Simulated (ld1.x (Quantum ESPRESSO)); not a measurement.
**Vanadium: generating and testing an RRKJ potential**

Aim: build the potential from the settings below, then test how well it stands in for the atom: other configurations, scattering, ghost states and the plane-wave cutoff that it needs.

Program: ld1.x (Quantum ESPRESSO) 7.5. Reference atom: PBEsol, scalar-relativistic, spherical and spin-unpolarised. All values are calculated.

## (1) The design

The settings as typed:

```
element                        : vanadium (V, Z = 23)
type                           : norm-conserving RRKJ (Kleinman–Bylander form)
frozen core                    : [Ne]
valence charge                 : 13
reference configuration        : 3s2 3p6 3d3 4s1.75 4p0 (charge +0.25)
partial waves                  : 3p (bound): rc 1.45 bohr; 3d (bound): rc 2.25 bohr; 3s (bound): rc 1.50 bohr
occupied shells without a wave : 4s
local potential                : the s channel
core correction                : a·sin(br)/r model core inside 1.00 bohr
```

The nodes and maxima of the atom's own shells, from an earlier all-electron run, set the scale for the radii.

All-electron outer shells of the reference configuration (PBEsol, scalar-relativistic, ld1.x):

```csv
shell,level (eV),outermost node (bohr),outermost maximum (bohr)
2s,-603.63,0.09,0.26
2p,-504.54,–,0.21
3s,-71.80,0.38,0.82
3p,-45.71,0.35,0.84
3d,-6.93,–,0.90
4s,-6.19,1.17,2.72
4p,-2.68,1.30,3.50
```

## (2) Generation

V.in reads:

```
 &input
   title='V', zed=23., rel=1, dft='PBESOL', iswitch=3,
   config='[Ar] 3d3 4s1.75 4p0',
   nld=3, rlderiv=2.45, eminld=-7.0, emaxld=5.0, deld=0.02
 /
 &inputp
   pseudotype=2, tm=.false., rho0=0.005, lloc=0,
   nlcc=.true., rcore=1.00,
   file_pseudopw='V.UPF', file_wfcaegen='ae.wfc', file_wfcncgen='nc.wfc', file_beta='beta', file_chi='chi'
 /
3
3P  2  1   6.00   0.00  1.45  1.45  0.0
3D  3  2   3.00   0.00  2.25  2.25  0.0
3S  1  0   2.00   0.00  1.50  1.50  0.0
 &test
   configts(1)='3s2 3p6 3d3 4s1.75 4p0'
 /
```

Started as:

```bash
$ ld1.x < V.in > V.out
```

What the program wrote to V.out (without the banner and most projector matrices):

```text
     Program LD1 v.7.5
     --------------------------- All-electron run ----------------------------

     V
     scalar relativistic calculation

     atomic number is 23.00
     dft =PBESOL   lsd =0 sic =0 latt =0  beta=0.20 tr2=1.0E-14
     Exchange-correlation= PBESOL
                           (   1   4  10   8   0   0   0)
     mesh =1181 r(mesh) = 100.93793 a.u. xmin = -7.00 dx = 0.01250
     1 Ry =  13.60569312 eV, c = 137.03599908

     n l     nl                  e(Ry)          e(Ha)          e(eV)
     1 0     1S 1( 2.00)      -393.9644      -196.9822     -5360.1584
     2 0     2S 1( 2.00)       -44.3661       -22.1831      -603.6320
     2 1     2P 1( 6.00)       -37.0827       -18.5413      -504.5357
     3 0     3S 1( 2.00)        -5.2771        -2.6386       -71.7988
     3 1     3P 1( 6.00)        -3.3599        -1.6800       -45.7142
     3 2     3D 1( 3.00)        -0.5090        -0.2545        -6.9249
     4 0     4S 1( 1.75)        -0.4551        -0.2275        -6.1916
     4 1     4P 1( 0.00)        -0.1971        -0.0986        -2.6822

     final scf error:  9.0E-15 reached in  27 iterations

     Etot =   -1895.871460 Ry,    -947.935730 Ha,  -25794.645283 eV

     Ekin =    1913.195311 Ry,     956.597656 Ha,   26030.348288 eV
     Encl =   -4511.826642 Ry,   -2255.913321 Ha,  -61386.528713 eV
     Eh   =     790.815437 Ry,     395.407718 Ha,   10759.592152 eV
     Exc  =     -88.055566 Ry,     -44.027783 Ha,   -1198.057010 eV

     normalization and overlap integrals

     s(1S/1S) =  1.000000  <r> =   0.0665  <r2> =    0.0059  r(max) =   0.0435
     s(2S/2S) =  1.000000  <r> =   0.3085  <r2> =    0.1125  r(max) =   0.2565
     s(2P/2P) =  1.000000  <r> =   0.2743  <r2> =    0.0927  r(max) =   0.2074
     s(3S/3S) =  1.000000  <r> =   0.9494  <r2> =    1.0405  r(max) =   0.8204
     s(3P/3P) =  1.000000  <r> =   1.0174  <r2> =    1.2211  r(max) =   0.8411
     s(3D/3D) =  1.000000  <r> =   1.4328  <r2> =    2.7639  r(max) =   0.8954
     s(4S/4S) =  1.000000  <r> =   3.2491  <r2> =   12.1396  r(max) =   2.7237
     s(4P/4P) =  1.000000  <r> =   4.3300  <r2> =   21.9254  r(max) =   3.4974

     ------------------------ End of All-electron run ------------------------

     --------------------- Generating NC pseudopotential ---------------------

      Generating local pot.: lloc=0, matching radius rcloc =   1.5000

      Computing core charge for nlcc:

       r > 1.00 : true rho core
       r < 1.00 : rho core = a sin(br)/r    a=   0.24  b=   2.89

      Integrated core pseudo-charge :   1.78

      Wfc   3P  rcut= 1.440  Estimated cut-off energy=       87.32 Ry
      This function has    0 nodes for 0 < r <    1.440

      Wfc   3D  rcut= 2.258  Estimated cut-off energy=       46.15 Ry
      This function has    0 nodes for 0 < r <    2.258

     ------------------- End of pseudopotential generation -------------------

     [... the all-electron block is printed once more ...]


     Computing logarithmic derivative in   2.44923
     Computing logarithmic derivative in   2.44923
     Computing the partial wave expansion
       no projector for channel:   0
     R is outside the sphere for l=    1 j= 0.00
     R is outside the sphere for l=    2 j= 0.00

     ---------------------- Testing the pseudopotential ----------------------

     V
     scalar relativistic calculation

     atomic number is 23.00   valence charge is 13.00
     dft =PBESOL   lsd =0 sic =0 latt =0  beta=0.20 tr2=1.0E-14
     mesh =1181 r(mesh) = 100.93793 xmin = -7.00 dx = 0.01250

     n l     nl             e AE (Ry)        e PS (Ry)    De AE-PS (Ry)
     1 0     3S   1( 2.00)       -5.27711       -5.27711       -0.00000
     2 1     3P   1( 6.00)       -3.35993       -3.35993        0.00000
     3 2     3D   1( 3.00)       -0.50897       -0.50897        0.00000
     2 0     4S   1( 1.75)       -0.45507       -0.50563        0.05056  !
     3 1     4P   1( 0.00)       -0.19714       -0.20471        0.00757  !

     eps = 6.8E-15  iter = 20

     Etot =   -1895.871460 Ry,    -947.935730 Ha,  -25794.645283 eV
     Etotps =  -141.537932 Ry,     -70.768966 Ha,   -1925.721675 eV

     Ekin =      55.690415 Ry,      27.845208 Ha,     757.706703 eV
     Encl =    -279.272580 Ry,    -139.636290 Ha,   -3799.697016 eV
     Ehrt =     112.526974 Ry,      56.263487 Ha,    1531.007480 eV
     Ecxc =     -16.925005 Ry,      -8.462503 Ha,    -230.276429 eV
     (Ecc =      -0.549821 Ry,      -0.274911 Ha,      -7.480699 eV)
     Epseu=     -13.557737 Ry,      -6.778869 Ha,    -184.462413 eV

     ---------------------- End of pseudopotential test ----------------------
```

Wall time 2.3 s (1 thread, shared host). (Generation and the later configuration tests together.)

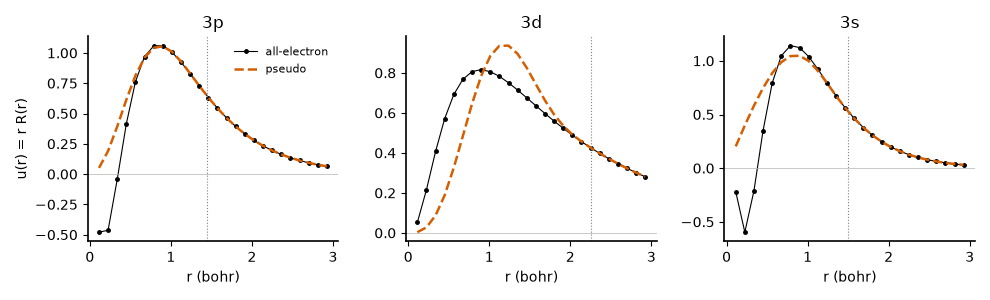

All-electron and pseudo partial waves (3p, 3d, 3s), with the matching radii dotted. The curves join 26 sampled radii, too few to resolve the innermost nodes.

## (3) Transferability test

V.test.in reads:

```
 &input
   title='V', zed=23., rel=1, dft='PBESOL', iswitch=2,
   config='[Ar] 3d3 4s1.75 4p0'
 /
 &test
   file_pseudo='V.UPF', nconf=8,
   configts(1)='3s2 3p6 3d3 4s1.75 4p0',
   configts(2)='3s2 3p6 3d3 4s2 4p0',
   configts(3)='3s2 3p6 3d3 4s1 4p0',
   configts(4)='3s2 3p6 3d3 4s0 4p0',
   configts(5)='3s2 3p6 3d1 4s0 4p0',
   configts(6)='3s1 3p6 3d3 4s2 4p0',
   configts(7)='3s2 3p6 3d2 4s2 4p1',
   configts(8)='3s2 3p6 3d4 4s1 4p0'
 /
```

Started as:

```bash
$ ld1.x < V.test.in > V.test.out
```

V.test.out, the pseudopotential blocks, each with the warnings that came before it:

```text
     ---------------------- Testing the pseudopotential ----------------------

     V
     scalar relativistic calculation

     atomic number is 23.00   valence charge is 13.00
     dft =PBESOL   lsd =0 sic =0 latt =0  beta=0.20 tr2=1.0E-14
     mesh =1181 r(mesh) = 100.93793 xmin = -7.00 dx = 0.01250

     n l     nl             e AE (Ry)        e PS (Ry)    De AE-PS (Ry)
     1 0     3S   1( 2.00)       -5.27711       -5.27711       -0.00000
     2 1     3P   1( 6.00)       -3.35993       -3.35993        0.00000
     3 2     3D   1( 3.00)       -0.50897       -0.50897        0.00000
     2 0     4S   1( 1.75)       -0.45507       -0.50563        0.05056  !
     3 1     4P   1( 0.00)       -0.19714       -0.20471        0.00757  !

     eps = 8.9E-15  iter = 27

     Etot =   -1895.871460 Ry,    -947.935730 Ha,  -25794.645283 eV
     Etotps =  -141.537931 Ry,     -70.768965 Ha,   -1925.721651 eV

     Ekin =      55.690417 Ry,      27.845209 Ha,     757.706725 eV
     Encl =    -279.272579 Ry,    -139.636289 Ha,   -3799.697007 eV
     Ehrt =     112.526974 Ry,      56.263487 Ha,    1531.007473 eV
     Ecxc =     -16.925005 Ry,      -8.462503 Ha,    -230.276429 eV
     (Ecc =      -0.549821 Ry,      -0.274911 Ha,      -7.480699 eV)
     Epseu=     -13.557737 Ry,      -6.778869 Ha,    -184.462414 eV

     ---------------------- End of pseudopotential test ----------------------

     ---------------------- Testing the pseudopotential ----------------------

     V
     [...]
     n l     nl             e AE (Ry)        e PS (Ry)    De AE-PS (Ry)
     1 0     3S   1( 2.00)       -5.14744       -5.13468       -0.01276  !
     2 1     3P   1( 6.00)       -3.23003       -3.21786       -0.01217  !
     3 2     3D   1( 3.00)       -0.38100       -0.37007       -0.01092  !
     2 0     4S   1( 2.00)       -0.34660       -0.38502        0.03842  !
     3 1     4P   1( 0.00)       -0.10476       -0.10351       -0.00125

     eps = 7.5E-15  iter = 76

     Etot =   -1895.971570 Ry,    -947.985785 Ha,  -25796.007356 eV
     Etotps =  -141.649149 Ry,     -70.824575 Ha,   -1927.234858 eV
     dEtot_ae =      -0.100111 Ry
     dEtot_ps =      -0.111219 Ry,   Delta E=       0.011108 Ry

     [...]
     ---------------------- End of pseudopotential test ----------------------

     ---------------------- Testing the pseudopotential ----------------------

     V
     [...]
     n l     nl             e AE (Ry)        e PS (Ry)    De AE-PS (Ry)
     1 0     3S   1( 2.00)       -5.70658       -5.75110        0.04452  !
     2 1     3P   1( 6.00)       -3.78986       -3.83198        0.04212  !
     3 2     3D   1( 3.00)       -0.93007       -0.96725        0.03718  !
     2 0     4S   1( 1.00)       -0.80127       -0.89660        0.09533  !
     3 1     4P   1( 0.00)       -0.50029       -0.54421        0.04392  !

     eps = 9.8E-15  iter = 42

     Etot =   -1895.401986 Ry,    -947.700993 Ha,  -25788.257764 eV
     Etotps =  -141.014617 Ry,     -70.507309 Ha,   -1918.601611 eV
     dEtot_ae =       0.469474 Ry
     dEtot_ps =       0.523313 Ry,   Delta E=      -0.053839 Ry

     [...]
     ---------------------- End of pseudopotential test ----------------------

     ---------------------- Testing the pseudopotential ----------------------

     V
     [...]
     n l     nl             e AE (Ry)        e PS (Ry)    De AE-PS (Ry)
     1 0     3S   1( 2.00)       -6.35983       -6.47835        0.11852  !
     2 1     3P   1( 6.00)       -4.44263       -4.55435        0.11173  !
     3 2     3D   1( 3.00)       -1.56314       -1.66133        0.09819  !
     2 0     4S   1( 0.00)       -1.29150       -1.47175        0.18025  !
     3 1     4P   1( 0.00)       -0.93631       -1.05743        0.12112  !

     eps = 7.6E-15  iter = 31

     Etot =   -1894.358087 Ry,    -947.179044 Ha,  -25774.054802 eV
     Etotps =  -139.834846 Ry,     -69.917423 Ha,   -1902.549997 eV
     dEtot_ae =       1.513372 Ry
     dEtot_ps =       1.703085 Ry,   Delta E=      -0.189713 Ry

     [...]
     ---------------------- End of pseudopotential test ----------------------

     Warning: n=3, l=2 expected 0 nodes, found 1
     ---------------------- Testing the pseudopotential ----------------------

     V
     [...]
     n l     nl             e AE (Ry)        e PS (Ry)    De AE-PS (Ry)
     1 0     3S   1( 2.00)       -9.04279       -9.03220       -0.01060  !
     2 1     3P   1( 6.00)       -7.07582       -7.07116       -0.00466
     3 2     3D   1( 1.00)       -4.05300       -3.97146       -0.08154  !
     2 0     4S   1( 0.00)       -2.84595       -3.15090        0.30495  !
     3 1     4P   1( 0.00)       -2.33985       -2.53180        0.19195  !

     eps = 9.8E-15  iter = 39

     Etot =   -1888.869164 Ry,    -944.434582 Ha,  -25699.374191 eV
     Etotps =  -134.274176 Ry,     -67.137088 Ha,   -1826.893227 eV
     dEtot_ae =       7.002296 Ry
     dEtot_ps =       7.263755 Ry,   Delta E=      -0.261459 Ry

     [...]
     ---------------------- End of pseudopotential test ----------------------

     ---------------------- Testing the pseudopotential ----------------------

     V
     [...]
     n l     nl             e AE (Ry)        e PS (Ry)    De AE-PS (Ry)
     1 0     3S   1( 1.00)       -6.24973       -6.29613        0.04640  !
     2 1     3P   1( 6.00)       -4.31033       -4.34052        0.03018  !
     3 2     3D   1( 3.00)       -1.36852       -1.32168       -0.04684  !
     2 0     4S   1( 2.00)       -0.93368       -1.02824        0.09456  !
     3 1     4P   1( 0.00)       -0.59115       -0.61563        0.02448  !

     eps = 9.9E-15  iter = 38

     Etot =   -1890.295242 Ry,    -945.147621 Ha,  -25718.776981 eV
     Etotps =  -135.953407 Ry,     -67.976703 Ha,   -1849.740330 eV
     dEtot_ae =       5.576217 Ry
     dEtot_ps =       5.584524 Ry,   Delta E=      -0.008307 Ry

     [...]
     ---------------------- End of pseudopotential test ----------------------

     ---------------------- Testing the pseudopotential ----------------------

     V
     [...]
     n l     nl             e AE (Ry)        e PS (Ry)    De AE-PS (Ry)
     1 0     3S   1( 2.00)       -5.63345       -5.55837       -0.07507  !
     2 1     3P   1( 6.00)       -3.69890       -3.63222       -0.06668  !
     3 2     3D   1( 2.00)       -0.78132       -0.71146       -0.06985  !
     2 0     4S   1( 2.00)       -0.48245       -0.53127        0.04882  !
     3 1     4P   1( 1.00)       -0.19014       -0.18484       -0.00531  !

     eps = 3.8E-15  iter = 36

     Etot =   -1895.545078 Ry,    -947.772539 Ha,  -25790.204636 eV
     Etotps =  -141.255042 Ry,     -70.627521 Ha,   -1921.872749 eV
     dEtot_ae =       0.326382 Ry
     dEtot_ps =       0.282889 Ry,   Delta E=       0.043492 Ry

     [...]
     ---------------------- End of pseudopotential test ----------------------

     ---------------------- Testing the pseudopotential ----------------------

     V
     [...]
     n l     nl             e AE (Ry)        e PS (Ry)    De AE-PS (Ry)
     1 0     3S   1( 2.00)       -4.87826       -4.90227        0.02401  !
     2 1     3P   1( 6.00)       -2.97185       -2.99064        0.01879  !
     3 2     3D   1( 4.00)       -0.17940       -0.19665        0.01724  !
     2 0     4S   1( 1.00)       -0.28537       -0.32644        0.04107  !
     3 1     4P   1( 0.00)       -0.07520       -0.08032        0.00512  !

     eps = 9.7E-15  iter = 70

     Etot =   -1895.928879 Ry,    -947.964439 Ha,  -25795.426508 eV
     Etotps =  -141.572870 Ry,     -70.786435 Ha,   -1926.197023 eV
     dEtot_ae =      -0.057419 Ry
     dEtot_ps =      -0.034939 Ry,   Delta E=      -0.022480 Ry

     [...]
     ---------------------- End of pseudopotential test ----------------------
```

Excitation and ionisation energies from 3s2 3p6 3d3 4s1.75 4p0, with the error of the potential. A star marks tests that logged a warning.

```tsv
valence configuration	charge	ΔE all-electron (eV)	error AE − PS (meV)
3s2 3p6 3d3 4s2 4p0	0	-1.362	+151
3s2 3p6 3d3 4s1 4p0	+1	6.388	-733
3s2 3p6 3d3 4s0 4p0	+2	20.590	-2581
3s2 3p6 3d1 4s0 4p0 *	+4	95.271	-3557
3s1 3p6 3d3 4s2 4p0	+1	75.868	-113
3s2 3p6 3d2 4s2 4p1	0	4.441	+592
3s2 3p6 3d4 4s1 4p0	0	-0.781	-306
```

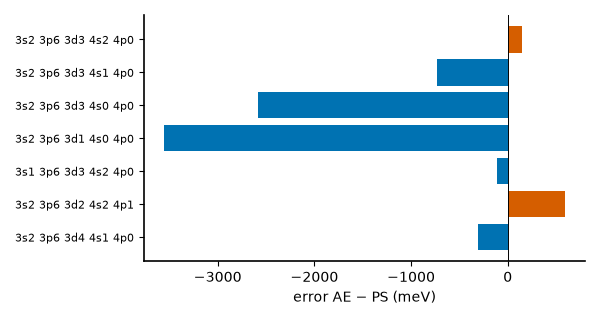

Error of the potential in each test configuration.

## (4) Logarithmic derivatives

Taken from the files of the generation run. The phase is arctan(r·u′/u) with u = r·R, unwrapped, with energies in Ry. A pole is an energy at which the radial function vanishes at the test radius. The pseudo phase is shifted by a multiple of π to meet the all-electron one at the reference energy. Levels narrower than the energy grid can be missing from the poles. The last column is the largest difference on the grid between −1 and +1 Ry.

| channel | radius (bohr) | reference (Ry) | poles AE | poles PS | window around the reference with phases within 0.05 rad (Ry) | largest difference near zero (rad) |
| --- | --- | --- | --- | --- | --- | --- |
| s | 2.45 | -5.28 | -5.25, 2.67 | -5.25, 1.89 | below -1.2 | 0.418 |
| p | 2.45 | -3.36 | -3.29, 3.67 | -3.29, 3.26 | below -0.1 | 0.201 |
| d | 2.45 | -0.51 | -0.21 | -0.20 | below 0.9 | 0.040 |

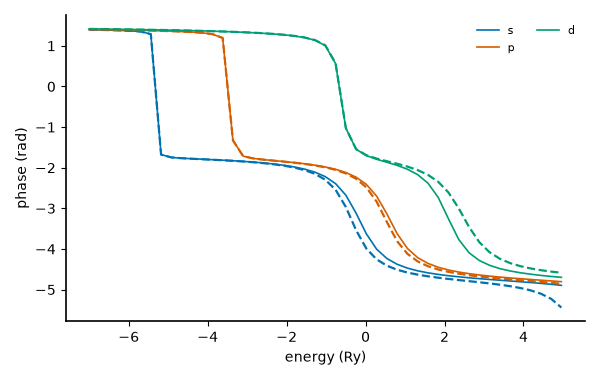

Phases by channel: all-electron solid, pseudo dashed.

## (5) Cutoff and ghost test in a Bessel basis

A separate test, outside the generator: the pseudo-atom's Hamiltonian at the reference potential is diagonalised in spherical Bessel functions j_l(qr) that vanish at 20 bohr, with q² up to the cutoff.

All-electron valence levels (Ry): 3p -3.3599, 4p -0.1971, 3d -0.5090, 3s -5.2771, 4s -0.4551. The lowest levels of each channel (Ry) by cutoff; the last column sums, over occupied levels, occupation times the distance from the level at 400 Ry. A positive value at high cutoff is not a bound level.

```tsv
cutoff (Ry)	p #1	p #2	d #1	s #1	s #2	f #1	Σ f·Δε (mRy)
8	-1.8963	-0.1152	-0.0214	-5.0977	-0.4404	0.0695	10717.4
12	-2.5141	-0.1459	-0.0530	-5.2311	-0.4853	0.0695	6570.9
18	-3.0215	-0.1747	-0.2681	-5.2403	-0.5027	0.0695	2832.0
25	-3.2618	-0.1933	-0.4543	-5.2513	-0.5039	0.0695	807.5
35	-3.3486	-0.2029	-0.5083	-5.2715	-0.5044	0.0695	83.7
40	-3.3556	-0.2039	-0.5086	-5.2750	-0.5049	0.0695	32.7
45	-3.3593	-0.2045	-0.5087	-5.2757	-0.5052	0.0695	8.7
50	-3.3598	-0.2046	-0.5089	-5.2758	-0.5054	0.0695	4.2
60	-3.3599	-0.2046	-0.5089	-5.2760	-0.5056	0.0695	2.8
80	-3.3599	-0.2047	-0.5090	-5.2769	-0.5056	0.0695	0.7
100	-3.3599	-0.2047	-0.5090	-5.2771	-0.5056	0.0695	0.2
400	-3.3600	-0.2047	-0.5090	-5.2771	-0.5056	0.0695	0.0
```

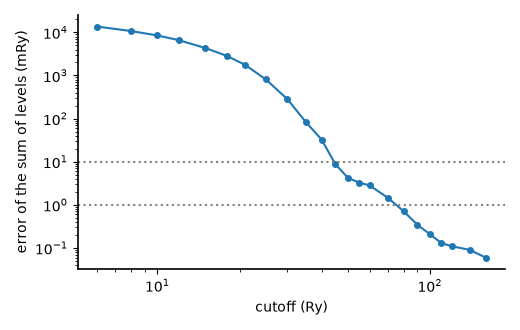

Occupation-weighted error of the valence levels against the cutoff; the dotted lines mark 10 and 1 mRy.

The sum stays within 10 mRy from 45 Ry and within 1 mRy from 80 Ry. The sum leaves out empty levels, which can need more. Ghost test: no level below the all-electron spectrum of its channel (p, d, s, f tested).

## (6) Results

| quantity | value |
| --- | --- |
| cutoffs for 10 and 1 mRy, occupied levels | 45 Ry and 80 Ry |
| bound ghosts | none found |
| largest miss of a reference level | 688 meV (4s) |
| largest test error (AE − PS) | -3557 meV, for 3s2 3p6 3d1 4s0 4p0 (this test logged a warning) |
| largest phase difference near zero energy, channels read | 0.418 rad |

Already in the reference configuration the 4s level is off by 688 meV; it has no partial wave or projector of its own. By total energies transferability is poor: the largest error is 3557 meV on 95.3 eV, for 3s2 3p6 3d1 4s0 4p0. That test lies far up in energy; among those under 40 eV, nearer to bonding, the largest error is 2581 meV. The potential is of middling hardness: the looser tolerance needs 45 Ry. The slowest occupied level is 3s: taken alone it needs 70 Ry to come within 1 mRy, against 45 Ry for 3p. It is free of bound ghosts as far as tested. Of the channels read, s scatters worst near zero energy, by up to 0.42 rad. In the s channel the atom's pole at 2.67 Ry sits lower, at 1.89 Ry, in the pseudo curve.
